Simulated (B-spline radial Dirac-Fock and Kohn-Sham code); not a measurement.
Flerovium (Z = 114). The calculation used a Dirac–Hartree–Slater potential of the neutral atom, no hole, surface-current nucleus (a B-spline radial atomic code).

Before looking at the plot, say what to expect. Its caption: Total internal conversion coefficients against transition energy, at the marked points and joined by straight lines (also across edges). The total sums all shells and leaves out internal pair formation.

E3 goes from 1.11 × 10⁷ at 20.0 keV to 0.0222 at 2200 keV; M4 goes from 2.33 × 10¹⁰ at 20.0 keV to 0.133 at 2200 keV; E5 goes from 2.71 × 10¹¹ at 20.0 keV to 0.0620 at 2200 keV.

The result:

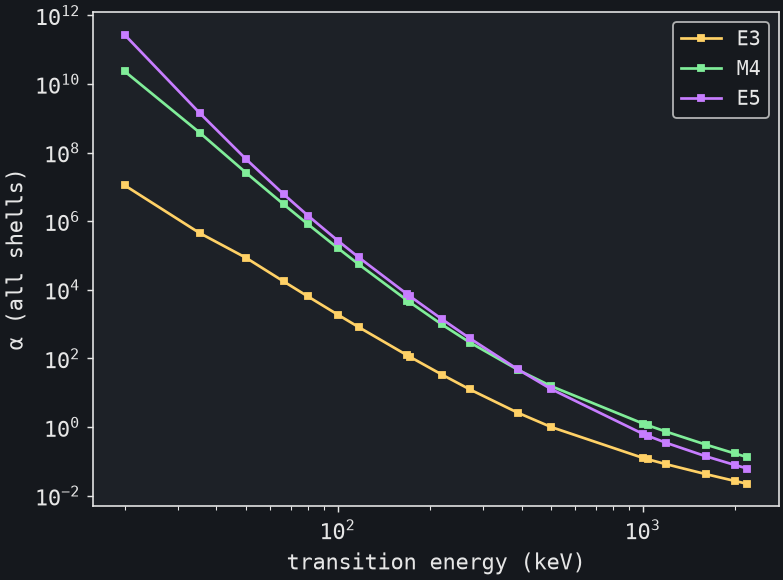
